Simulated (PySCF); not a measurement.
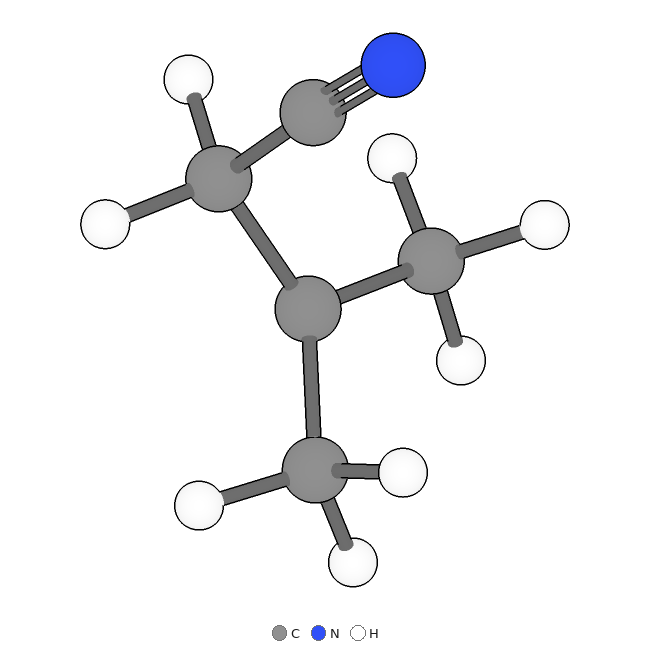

(Drawn from a calculation with PySCF.)

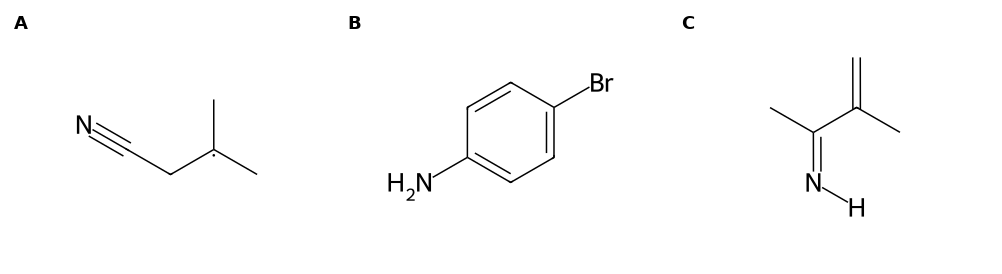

### Which structural formula matches the 3D model?

A, `C[C](C)CC#N`.

Time and hardware: 3 timed runs behind this (inputs of 14 to 15 atoms) took 30 to 97 s of wall time each, on one thread (processor not recorded).
